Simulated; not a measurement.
# Run report: CHF3 (charge +1), geometry relaxation

CHF3, charge +1, multiplicity 2, computed with UKS PBE-D4/def2-SVP.

The geometry comes from this level: GFN2-xTB. Figures and captions count atoms from 1; the log counts them from 0 in places.

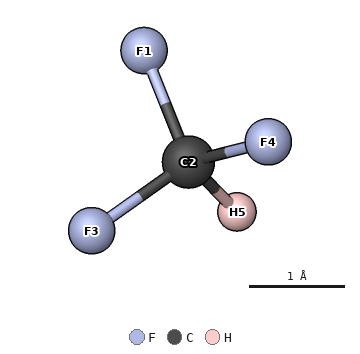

*The starting structure (ball-and-stick view, seen at a tilt; atoms are numbered from 1 in the order of the input).*

Bond lengths as drawn: C–F 1.33 Å and C–H 1.10 Å.

**Input file**
```yaml
crystal:
  periodic: [false, false, false]
  atoms:
    - { symbol: F, position_ang: [1.09972, -0.58399, -0.07928] }
    - { symbol: C, position_ang: [0.0081, 0.03025, 0.36175] }
    - { symbol: F, position_ang: [-1.05129, -0.67156, -0.02257] }
    - { symbol: F, position_ang: [-0.05525, 1.22959, -0.20436] }
    - { symbol: H, position_ang: [0.03187, 0.12171, 1.46156] }
magnetization:
  spin_polarized: true
  initial_magnetization: 1
total_charge: 1
basis:
  gaussian: { orbitals: def2-SVP }
hamiltonian:
  xc: pbe
  dispersion: d4
relax:
  f_tol: 0.03
  max_steps: 200
```

Hardware: 4 threads of Intel Xeon @ 2.50GHz (Skylake/Cascade Lake), 12 GiB of memory available, shared host.

Run as:
```bash
dft run input.yaml --threads 4 --pin off --max-ram 10240MiB --backend cpu --events-out ev --progress --plain --runs-dir out
```

**Log**
```
The last accepted step is kept in [file] (removed where the run ends without a failure and the disk answers)
Engine: dft, x86_64-unknown-linux-gnu
Functional definition: PBE
  parameter kappa = 0.804
  parameter beta = 0.06672455060314922
  exchange = pbe_x(kappa = kappa, mu = beta*pi^2/3)
  correlation = pbe_c(beta = beta)
660 factors; their error is unknown
mean field evaluation 1: about -9169.4159 eV, gradient 4.2e1 eV
mean field evaluation 2: about -9157.7075 eV, gradient 7.4e1 eV
mean field evaluation 4: about -9174.4923 eV, gradient 3.8e0 eV
mean field evaluation 8: about -9174.5457 eV, gradient 2.8e-1 eV
mean field evaluation 16: about -9174.4995 eV, gradient 1.5e-5 eV
mean field evaluation 32: about -9174.2350 eV, gradient 5.2e0 eV
mean field -9174.49945973 eV, -337.1566364459 hartree, gradient 7.1e-6 eV, S^2 0.751771; 5 other end points of the search recorded, 0 dependent functions left out
the calculation of the forces begins
reference -9174.49947304 eV, -337.1566369352 hartree; 17, 16 occupied and 44, 45 virtual orbitals, 660 factors
relax step   1: F+E_penalty+E_count = -9174.53738443 eV  Δ(F+E_penalty+E_count) = +0.000e0 eV  max|allowed force component| = 6.797e0 eV/Å  Δτ_max = 0.0000 Å  (133 SCF iters, accepted)
these checks for a lower state are left out or cut short: starts, cluster_reference, orbital_swaps, neighbouring_geometries, increment
660 factors; their error is unknown
mean field -9174.96881277 eV, -337.1738848520 hartree, gradient 2.1e-5 eV, S^2 0.751864; 0 other end points of the search recorded, 0 dependent functions left out
the calculation of the forces begins
reference -9174.96882627 eV, -337.1738853482 hartree; 17, 16 occupied and 44, 45 virtual orbitals, 660 factors
relax step   2: F+E_penalty+E_count = -9175.00664603 eV  Δ(F+E_penalty+E_count) = -4.693e-1 eV  max|allowed force component| = 3.483e0 eV/Å  Δτ_max = 0.0778 Å  (34 SCF iters, accepted)
these checks for a lower state are left out or cut short: starts, cluster_reference, orbital_swaps, neighbouring_geometries, increment
660 factors; their error is unknown
mean field evaluation 64: about -9175.1413 eV, gradient 1.5e-5 eV
mean field -9175.14133461 eV, -337.1802249128 hartree, gradient 1.5e-5 eV, S^2 0.752092; 0 other end points of the search recorded, 0 dependent functions left out
the calculation of the forces begins
reference -9175.14134859 eV, -337.1802254266 hartree; 17, 16 occupied and 44, 45 virtual orbitals, 660 factors
relax step   3: F+E_penalty+E_count = -9175.17932945 eV  Δ(F+E_penalty+E_count) = -1.727e-1 eV  max|allowed force component| = 3.824e-1 eV/Å  Δτ_max = 0.0885 Å  (35 SCF iters, accepted)
these checks for a lower state are left out or cut short: starts, cluster_reference, orbital_swaps, neighbouring_geometries, increment
660 factors; their error is unknown
mean field -9175.15526583 eV, -337.1807368756 hartree, gradient 1.3e-5 eV, S^2 0.752154; 0 other end points of the search recorded, 0 dependent functions left out
the calculation of the forces begins
reference -9175.15528003 eV, -337.1807373976 hartree; 17, 16 occupied and 44, 45 virtual orbitals, 660 factors
relax step   4: F+E_penalty+E_count = -9175.19334649 eV  Δ(F+E_penalty+E_count) = -1.402e-2 eV  max|allowed force component| = 1.827e-1 eV/Å  Δτ_max = 0.0251 Å  (31 SCF iters, accepted)
these checks for a lower state are left out or cut short: starts, cluster_reference, orbital_swaps, neighbouring_geometries, increment
660 factors; their error is unknown
mean field -9175.15695612 eV, -337.1807989926 hartree, gradient 1.7e-5 eV, S^2 0.752206; 0 other end points of the search recorded, 0 dependent functions left out
the calculation of the forces begins
reference -9175.15697045 eV, -337.1807995191 hartree; 17, 16 occupied and 44, 45 virtual orbitals, 660 factors
relax step   5: F+E_penalty+E_count = -9175.19507426 eV  Δ(F+E_penalty+E_count) = -1.728e-3 eV  max|allowed force component| = 5.320e-2 eV/Å  Δτ_max = 0.0133 Å  (31 SCF iters, accepted)
these checks for a lower state are left out or cut short: starts, cluster_reference, orbital_swaps, neighbouring_geometries, increment
660 factors; their error is unknown
mean field -9175.15707188 eV, -337.1808032467 hartree, gradient 1.6e-5 eV, S^2 0.752223; 0 other end points of the search recorded, 0 dependent functions left out
the calculation of the forces begins
reference -9175.15708627 eV, -337.1808037754 hartree; 17, 16 occupied and 44, 45 virtual orbitals, 660 factors
relax step   6: F+E_penalty+E_count = -9175.19520577 eV  Δ(F+E_penalty+E_count) = -1.315e-4 eV  max|allowed force component| = 5.593e-3 eV/Å  Δτ_max = 0.0036 Å  (25 SCF iters, accepted)
660 factors; their error is unknown
mean field evaluation 96: about -9175.1570 eV, gradient 9.2e-2 eV
```

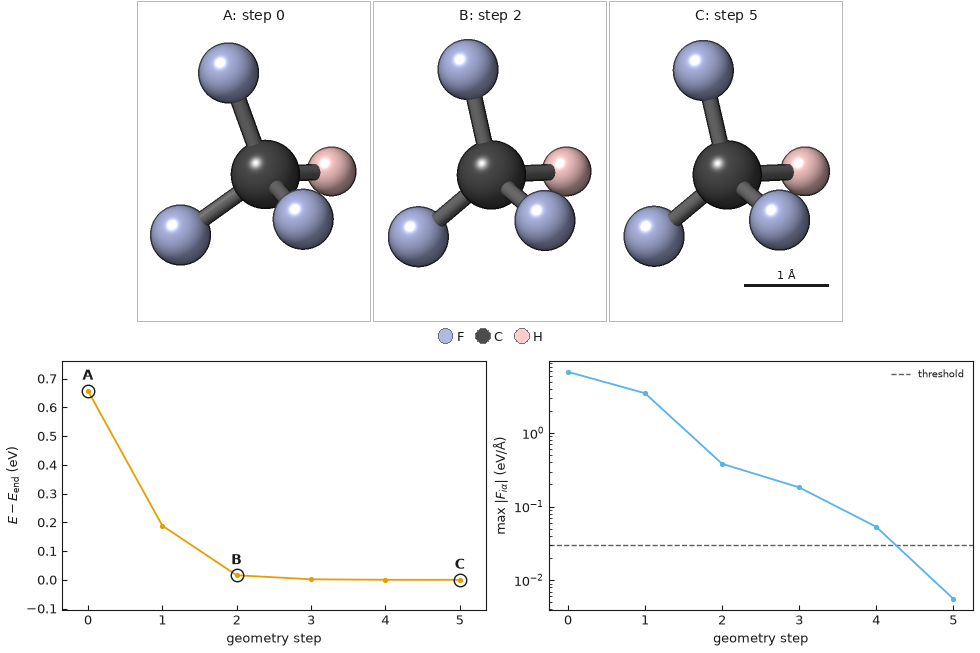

*Frames of the relaxation (ball-and-stick view, seen at a tilt) above the curves, on which the letters mark them (the first geometry is step 0 here and step 1 in the log).*

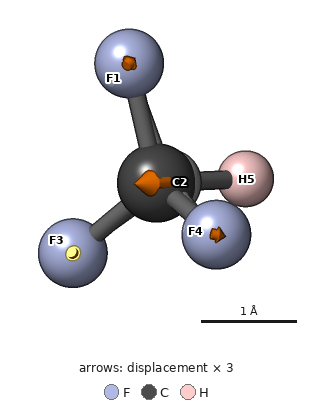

*Start (faint) and end (solid) with the displacements as orange arrows, magnified 3 times (ball-and-stick view, seen at a tilt). The two geometries are laid on each other by the best rigid fit.*

The energy falls by 0.658 eV in 5 geometry steps. The largest force component goes from 6.8 to 0.0056 eV/Å. C2 moves most after the best rigid fit: 0.17 Å. Largest moves by element: C 0.17 Å, F 0.06 Å, H 0.02 Å. Among the contacts that change: C2–H5 1.104 → 1.297 Å, C2–F3 1.328 → 1.296 Å. Among the angles that change: F1–C2–H5 110.6° → 101.1°, F3–C2–H5 110.5° → 101.1°, F1–C2–F3 108.4° → 116.4°. (Atoms are counted from 1 in the order of the input.)

```
mean field -9175.15707188 eV, -337.1808032467 hartree, gradient 1.6e-5 eV, S^2 0.752223; 1 other end points of the search recorded, 0 dependent functions left out
the calculation of the forces begins
reference -9175.15708627 eV, -337.1808037754 hartree; 17, 16 occupied and 44, 45 virtual orbitals, 660 factors
Total energy: -9175.19522016 eV, -337.1822051702 hartree
Atom 0 at     1.126004    -0.593153    -0.030540 Å, force     0.000443    -0.000425    -0.002088 eV/Å
Atom 1 at     0.004172     0.016078     0.194179 Å, force     0.000212     0.000483     0.005593 eV/Å
Atom 2 at    -1.074586    -0.682711     0.026422 Å, force    -0.000616    -0.000551    -0.002073 eV/Å
Atom 3 at    -0.055668     1.261856    -0.158852 Å, force    -0.000055     0.000436    -0.002160 eV/Å
Atom 4 at     0.033228     0.123930     1.485892 Å, force     0.000016     0.000057     0.000728 eV/Å
Dipole moment:     0.010764     0.039950     0.478494 e Å
```

**Trajectory as extended XYZ (Å, eV, eV/Å), 6 frames, from step=1 to step=6**
```
5
Properties=species:S:1:pos:R:3:forces:R:3 step=1 energy=-9174.53738
F     1.0997   -0.5840   -0.0793    0.6408  -0.1961   1.4440
C     0.0081    0.0302    0.3618   -0.1420  -0.5686  -6.7965
F    -1.0513   -0.6716   -0.0226   -0.5588  -0.2502   1.4656
F    -0.0553    1.2296   -0.2044    0.0009   0.8044   1.3708
H     0.0319    0.1217    1.4616    0.0590   0.2105   2.5161
5
Properties=species:S:1:pos:R:3:forces:R:3 step=2 energy=-9175.00665
F     1.1335   -0.5984   -0.0458   -0.5418   0.3537   0.7296
C     0.0063    0.0237    0.2843   -0.0717  -0.2921  -3.4829
F    -1.0822   -0.6886    0.0122    0.5407   0.3942   0.6960
F    -0.0562    1.2693   -0.1748    0.0422  -0.5620   0.7904
H     0.0317    0.1201    1.4413    0.0306   0.1062   1.2669
5
Properties=species:S:1:pos:R:3:forces:R:3 step=3 energy=-9175.17933
F     1.1359   -0.5970   -0.0171   -0.3165   0.1535  -0.1300
C     0.0042    0.0162    0.1961   -0.0007  -0.0012  -0.0121
F    -1.0834   -0.6873    0.0404    0.2961   0.1785  -0.1460
F    -0.0558    1.2737   -0.1465    0.0124  -0.3628  -0.0943
H     0.0323    0.1204    1.4441    0.0087   0.0320   0.3824
5
Properties=species:S:1:pos:R:3:forces:R:3 step=4 energy=-9175.19335
F     1.1264   -0.5930   -0.0265    0.0411  -0.0248  -0.0343
C     0.0043    0.0165    0.1988   -0.0018  -0.0064  -0.0771
F    -1.0748   -0.6826    0.0305   -0.0407  -0.0282  -0.0323
F    -0.0556    1.2625   -0.1549   -0.0028   0.0441  -0.0390
H     0.0328    0.1225    1.4691    0.0042   0.0153   0.1827
5
Properties=species:S:1:pos:R:3:forces:R:3 step=5 energy=-9175.19507
F     1.1259   -0.5931   -0.0302    0.0125  -0.0061   0.0048
C     0.0042    0.0163    0.1967   -0.0014  -0.0044  -0.0532
F    -1.0745   -0.6826    0.0268   -0.0116  -0.0070   0.0054
F    -0.0557    1.2618   -0.1585   -0.0005   0.0142   0.0034
H     0.0331    0.1236    1.4823    0.0009   0.0033   0.0396
5
Properties=species:S:1:pos:R:3:forces:R:3 step=6 energy=-9175.19521
F     1.1260   -0.5932   -0.0305    0.0004  -0.0004  -0.0021
C     0.0042    0.0161    0.1942    0.0002   0.0005   0.0056
F    -1.0746   -0.6827    0.0264   -0.0006  -0.0006  -0.0021
F    -0.0557    1.2619   -0.1589   -0.0001   0.0004  -0.0022
H     0.0332    0.1239    1.4859    0.0000   0.0001   0.0007
```

**Results in brief**

| quantity | value |
| --- | --- |
| outcome | converged |
| total energy | −9175.1952 eV |
| mean-field energy | −9175.1571 eV |
| ⟨S²⟩ | 0.752 |
| SCF solution under orbital rotations | stable |
| largest force (length of the vector) at the end | 0.006 eV/Å |
| wall time | 4.9 s (CPU time 17 s) |
| peak memory | 0.15 GiB |
